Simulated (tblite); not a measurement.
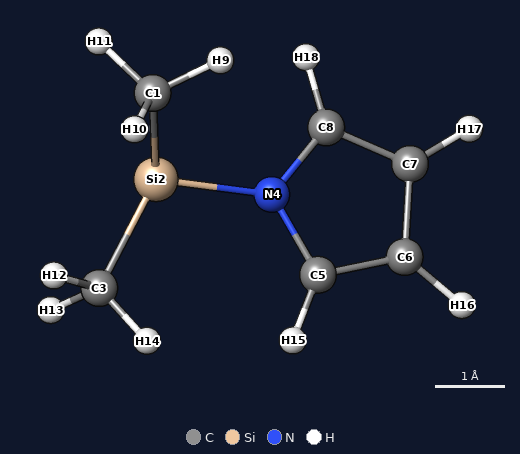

*The structure as given in the input (ball-and-stick view, seen at a tilt; atoms are numbered from 1 in the order of the input).*

Bond lengths as drawn: C–C 1.37 to 1.41 Å, C–H 1.08 to 1.13 Å, C–N 1.35 to 1.36 Å, C–Si 1.86 to 1.87 Å and N–Si 1.78 Å.

# Geometry relaxation, with input and output: C$_{6}$H$_{10}$NSi (part 1 of 2)

The run: geometry relaxation of C$_{6}$H$_{10}$NSi, multiplicity 2. Method and program: GFN2-xTB geometry optimisation, gas phase (tblite 0.8.0).

It belongs to a series of runs on one base structure; here: X = H replaced by N-pyrrolyl.

What the program printed
```
step      E/eV     max force
  0    -613.04152    1.973
  1    -613.21310    0.648
  2    -613.25430    0.412
  3    -613.29112    0.388
  4    -613.30720    0.252
  5    -613.31530    0.157
  6    -613.31874    0.188
  7    -613.32205    0.167
  8    -613.32406    0.120
  9    -613.32529    0.075
 10    -613.32602    0.060
 11    -613.32662    0.061
 12    -613.32714    0.055
 13    -613.32756    0.064
 14    -613.32802    0.073
 15    -613.32868    0.081
 16    -613.32960    0.087
 17    -613.33060    0.074
 18    -613.33148    0.072
 19    -613.33234    0.089
 20    -613.33345    0.111
 21    -613.33484    0.115
 22    -613.33615    0.090
 23    -613.33712    0.069
 24    -613.33786    0.068
 25    -613.33857    0.057
 26    -613.33925    0.057
 27    -613.33981    0.058
 28    -613.34036    0.066
 29    -613.34116    0.075
 30    -613.34247    0.101
 31    -613.34445    0.131
 32    -613.34704    0.144
 33    -613.35000    0.127
 34    -613.35288    0.135
 35    -613.35511    0.109
 36    -613.35631    0.143
 37    -613.35512    0.223
 38    -613.35812    0.094
 39    -613.35897    0.075
 40    -613.36194    0.148
 41    -613.36393    0.100
 42    -613.36688    0.181
 43    -613.37132    0.124
 44    -613.37367    0.193
 45    -613.37706    0.099
 46    -613.38049    0.119
 47    -613.38423    0.131
 48    -613.38669    0.189
 49    -613.38827    0.108
 50    -613.39017    0.095
 51    -613.39158    0.073
 52    -613.39237    0.065
 53    -613.39335    0.057
 54    -613.39423    0.053
 55    -613.39504    0.053
 56    -613.39559    0.046
 57    -613.39589    0.038
 58    -613.39610    0.033
 59    -613.39637    0.036
 60    -613.39669    0.044
 61    -613.39698    0.044
 62    -613.39721    0.034
 63    -613.39740    0.030
 64    -613.39760    0.038
 65    -613.39781    0.041
 66    -613.39800    0.034
 67    -613.39817    0.034
 68    -613.39834    0.041
 69    -613.39858    0.046
 70    -613.39893    0.049
 71    -613.39937    0.045
 72    -613.39978    0.041
 73    -613.40010    0.036
 74    -613.40038    0.037
 75    -613.40064    0.042
 76    -613.40090    0.040
 77    -613.40116    0.040
 78    -613.40147    0.056
 79    -613.40186    0.068
 80    -613.40229    0.058
 81    -613.40260    0.044
 82    -613.40287    0.039
 83    -613.40315    0.037
 84    -613.40363    0.045
 85    -613.40404    0.046
 86    -613.40454    0.037
 87    -613.40484    0.033
 88    -613.40502    0.028
 89    -613.40513    0.028
 90    -613.40523    0.019
 91    -613.40531    0.020
 92    -613.40538    0.017
 93    -613.40544    0.020
 94    -613.40552    0.020
 95    -613.40559    0.020
 96    -613.40568    0.026
 97    -613.40581    0.029
 98    -613.40603    0.039
 99    -613.40631    0.047
100    -613.40658    0.037
101    -613.40681    0.034
102    -613.40703    0.033
103    -613.40732    0.047
104    -613.40759    0.083
105    -613.40807    0.061
106    -613.40869    0.037
107    -613.40928    0.052
108    -613.40963    0.048
109    -613.41003    0.050
110    -613.41022    0.041
111    -613.41040    0.052
112    -613.41056    0.047
113    -613.41080    0.031
114    -613.41094    0.032
115    -613.41116    0.034
116    -613.41128    0.022
117    -613.41131    0.027
118    -613.41134    0.014
119    -613.41136    0.011
120    -613.41138    0.009
```

Trajectory as extended XYZ (Å, eV, eV/Å), 12 of the 121 frames kept, from step=0 to step=120
```
18
Properties=species:S:1:pos:R:3:forces:R:3 step=0 energy=-613.04152
C    -1.8622    1.4788   -0.5221   -0.5940   0.6360  -0.1640
Si   -1.1682   -0.2549   -0.5335    1.0780  -0.3230  -0.8330
C    -2.0009   -1.3793    0.6924   -1.8750  -0.4810   0.2060
N     0.5948   -0.1445   -0.2843   -1.9100  -0.3670   0.3340
C     1.2798   -0.7270    0.7395    1.4700   0.1400  -0.0080
C     2.6085   -0.4024    0.5586    0.4960  -0.3950   0.7930
C     2.7129    0.3945   -0.5944    0.0360   0.1770  -0.2020
C     1.4402    0.5348   -1.0878    1.1250   0.2830  -0.2840
H    -1.0182    2.1918   -0.5713   -0.8090  -0.1290   0.0620
H    -2.4512    1.5946    0.4156    0.4370   0.3420  -0.7080
H    -2.5498    1.6159   -1.3912    0.5920   0.2250   0.8260
H    -2.9857   -0.9181    0.9937    0.9640  -0.3540  -0.1770
H    -2.3044   -2.3386    0.2156    0.5320   0.4950   0.6470
H    -1.4225   -1.5200    1.5950   -0.0230  -0.3170   0.0160
H     0.8756   -1.3288    1.5477   -0.1600   0.3480  -0.5930
H     3.4642   -0.6854    1.1929   -0.7650   0.1370  -0.4090
H     3.6255    0.8154   -0.9994   -0.3300  -0.1320   0.1080
H     1.1531    1.0795   -1.9787   -0.2630  -0.2860   0.3870
18
Properties=species:S:1:pos:R:3:forces:R:3 step=11 energy=-613.32662
C    -1.8666    1.4872   -0.5397    0.0260  -0.0250  -0.0040
Si   -1.1463   -0.2820   -0.5817    0.0230  -0.0100   0.0150
C    -2.0329   -1.3982    0.6884    0.0400   0.0140  -0.0210
N     0.5873   -0.1527   -0.2679   -0.0610   0.0010   0.0050
C     1.3247   -0.7244    0.7336   -0.0210  -0.0030  -0.0210
C     2.6386   -0.4036    0.5727   -0.0180  -0.0040  -0.0030
C     2.7279    0.3983   -0.5895   -0.0350   0.0120  -0.0220
C     1.4626    0.5274   -1.0757   -0.0430  -0.0110   0.0010
H    -1.0757    2.2295   -0.5773    0.0130   0.0340  -0.0300
H    -2.4246    1.6390    0.3813   -0.0030   0.0340   0.0120
H    -2.5440    1.6744   -1.3658   -0.0110   0.0200  -0.0080
H    -2.9634   -0.9250    0.9887   -0.0150  -0.0210  -0.0070
H    -2.2792   -2.3745    0.2844    0.0290  -0.0120   0.0040
H    -1.4373   -1.5523    1.5832    0.0220   0.0130   0.0120
H     0.8491   -1.3089    1.4958    0.0230  -0.0200   0.0030
H     3.4507   -0.6991    1.2074    0.0170  -0.0050   0.0100
H     3.6204    0.8214   -1.0090   -0.0090  -0.0070   0.0220
H     1.0998    1.0498   -1.9406    0.0250  -0.0110   0.0300
18
Properties=species:S:1:pos:R:3:forces:R:3 step=22 energy=-613.33615
C    -1.8570    1.5221   -0.5589    0.0130  -0.0020   0.0140
Si   -1.1688   -0.2604   -0.5849    0.0290  -0.0720   0.0460
C    -2.0040   -1.4062    0.6897    0.0010  -0.0060   0.0230
N     0.5626   -0.1709   -0.2578   -0.0450   0.0230   0.0150
C     1.3050   -0.7519    0.7359   -0.0010  -0.0080  -0.0370
C     2.6155   -0.4194    0.5742    0.0180  -0.0010   0.0090
C     2.6983    0.3970   -0.5759   -0.0160   0.0290  -0.0330
C     1.4324    0.5255   -1.0560   -0.0320  -0.0180  -0.0220
H    -1.0572    2.2515   -0.6422    0.0310   0.0000  -0.0420
H    -2.3780    1.7157    0.3762   -0.0220  -0.0090   0.0110
H    -2.5575    1.6997   -1.3687   -0.0100   0.0100   0.0200
H    -2.9679   -0.9935    0.9769    0.0070  -0.0600  -0.0390
H    -2.1683   -2.4085    0.3038   -0.0140   0.0540   0.0070
H    -1.4050   -1.5022    1.5915   -0.0070   0.0400   0.0130
H     0.8531   -1.3618    1.4930   -0.0450   0.0210  -0.0360
H     3.4341   -0.7101    1.2003    0.0390  -0.0470   0.0560
H     3.5857    0.8284   -0.9924    0.0550   0.0260  -0.0020
H     1.0682    1.0514   -1.9164    0.0010   0.0210  -0.0030
18
Properties=species:S:1:pos:R:3:forces:R:3 step=33 energy=-613.35000
C    -1.8302    1.5364   -0.5720   -0.0390   0.0430  -0.0080
Si   -1.1878   -0.2626   -0.5711   -0.1260  -0.0140  -0.0080
C    -1.9828   -1.4174    0.7251   -0.0260  -0.0250   0.0010
N     0.5424   -0.1571   -0.2804   -0.0060  -0.0060   0.0880
C     1.2699   -0.7725    0.6997    0.0840  -0.0890  -0.0070
C     2.5853   -0.4529    0.5580    0.0540   0.0660   0.0120
C     2.6830    0.4038   -0.5638   -0.0160   0.0590   0.0210
C     1.4209    0.5613   -1.0465   -0.0500  -0.0650  -0.0270
H    -1.0146    2.2293   -0.7636   -0.0180  -0.0140   0.0390
H    -2.2753    1.7949    0.3879    0.0500  -0.0140  -0.0050
H    -2.5854    1.7079   -1.3324   -0.0300  -0.0390   0.0000
H    -3.0160   -1.1308    0.9132    0.0950   0.0160  -0.0400
H    -1.9939   -2.4503    0.3825    0.0360   0.0630   0.0600
H    -1.4486   -1.3871    1.6754   -0.0820   0.0370  -0.0880
H     0.7985   -1.3985    1.4296   -0.0120  -0.0190   0.0010
H     3.3935   -0.7720    1.1858    0.0230  -0.0240   0.0120
H     3.5730    0.8616   -0.9483    0.0370  -0.0350  -0.0060
H     1.0595    1.1124   -1.8906    0.0280   0.0590  -0.0440
18
Properties=species:S:1:pos:R:3:forces:R:3 step=44 energy=-613.37367
C    -1.8166    1.5460   -0.5917   -0.0190   0.0580   0.0020
Si   -1.2186   -0.2682   -0.5871   -0.0370   0.0540  -0.0160
C    -1.9526   -1.4004    0.7535   -0.0780  -0.0830   0.1450
N     0.5149   -0.1688   -0.3070    0.0210   0.0520   0.0670
C     1.2378   -0.8514    0.6346    0.0360   0.0110   0.0060
C     2.5506   -0.5004    0.5442    0.0310  -0.0430  -0.0910
C     2.6502    0.4345   -0.5140    0.0520  -0.0760  -0.0660
C     1.3951    0.6120   -1.0092    0.0240  -0.0420   0.0070
H    -1.0140    2.1734   -0.9692   -0.0600   0.0570  -0.0360
H    -2.0568    1.9035    0.4100    0.0080  -0.1100  -0.0110
H    -2.6917    1.7091   -1.2151    0.0400  -0.0560   0.0330
H    -3.0395   -1.3810    0.7161    0.0590   0.0390   0.0150
H    -1.6497   -2.4394    0.6248    0.0190   0.1420   0.0070
H    -1.6454   -1.0816    1.7547   -0.0700  -0.0310  -0.1770
H     0.7513   -1.5275    1.3095    0.0360  -0.0010  -0.0180
H     3.3637   -0.8735    1.1384   -0.0580   0.0300   0.0180
H     3.5500    0.8827   -0.8870    0.0220   0.0730   0.0630
H     1.0625    1.2373   -1.8169   -0.0260  -0.0740   0.0530
18
Properties=species:S:1:pos:R:3:forces:R:3 step=55 energy=-613.39504
C    -1.8319    1.5267   -0.5895    0.0130  -0.0150   0.0110
Si   -1.1894   -0.2708   -0.6121   -0.0460   0.0130   0.0210
C    -1.9789   -1.3525    0.7433   -0.0120   0.0000  -0.0290
N     0.5399   -0.1749   -0.3005   -0.0270  -0.0170  -0.0050
C     1.2688   -0.8815    0.6168   -0.0120  -0.0040   0.0060
C     2.5812   -0.5337    0.5197   -0.0030  -0.0010   0.0210
C     2.6768    0.4229   -0.5180    0.0170   0.0120   0.0130
C     1.4173    0.6133   -0.9964    0.0070  -0.0080   0.0080
H    -1.1017    2.2092   -1.0154   -0.0440  -0.0210  -0.0200
H    -2.0049    1.8347    0.4408   -0.0340   0.0350  -0.0150
H    -2.7625    1.6439   -1.1366    0.0270  -0.0130   0.0360
H    -3.0548   -1.4165    0.6078    0.0340   0.0120  -0.0090
H    -1.5855   -2.3647    0.7330   -0.0120   0.0150   0.0030
H    -1.7939   -0.9275    1.7289    0.0080  -0.0070  -0.0070
H     0.7912   -1.5749    1.2791   -0.0110  -0.0050   0.0120
H     3.3840   -0.9031    1.1270    0.0330  -0.0160  -0.0220
H     3.5716    0.9050   -0.8569    0.0380   0.0250  -0.0190
H     1.0641    1.2508   -1.7830    0.0220  -0.0040  -0.0050
18
Properties=species:S:1:pos:R:3:forces:R:3 step=65 energy=-613.39781
C    -1.8456    1.5236   -0.5806    0.0040  -0.0190  -0.0110
Si   -1.1798   -0.2654   -0.6077   -0.0190   0.0280   0.0120
C    -1.9842   -1.3437    0.7380    0.0070   0.0060  -0.0030
N     0.5510   -0.1763   -0.2990   -0.0240   0.0040   0.0030
C     1.2793   -0.8869    0.6167   -0.0110   0.0000  -0.0100
C     2.5928   -0.5413    0.5193   -0.0040  -0.0040   0.0050
C     2.6889    0.4215   -0.5128    0.0080   0.0080  -0.0050
C     1.4300    0.6129   -0.9920   -0.0050   0.0020   0.0050
H    -1.1400    2.2107   -1.0380   -0.0260   0.0010  -0.0030
H    -2.0094    1.8507    0.4461    0.0140  -0.0040  -0.0290
H    -2.7889    1.6121   -1.1101    0.0030  -0.0010   0.0140
H    -3.0555   -1.4118    0.5788   -0.0040  -0.0010   0.0040
H    -1.5876   -2.3538    0.7503    0.0000  -0.0030  -0.0140
H    -1.8215   -0.9056    1.7214    0.0000  -0.0090   0.0140
H     0.7966   -1.5792    1.2771    0.0120  -0.0050   0.0050
H     3.4018   -0.9222    1.1110    0.0090  -0.0070   0.0160
H     3.5810    0.9117   -0.8482    0.0390  -0.0050  -0.0130
H     1.0824    1.2492   -1.7819   -0.0020   0.0080   0.0090
```

The GFN2-xTB geometry optimisation behind this (18 atoms in its input) needed 0.95 s of wall time on one thread of Arm Neoverse V1, with a peak memory of 0.17 GiB. The host was shared with other jobs.
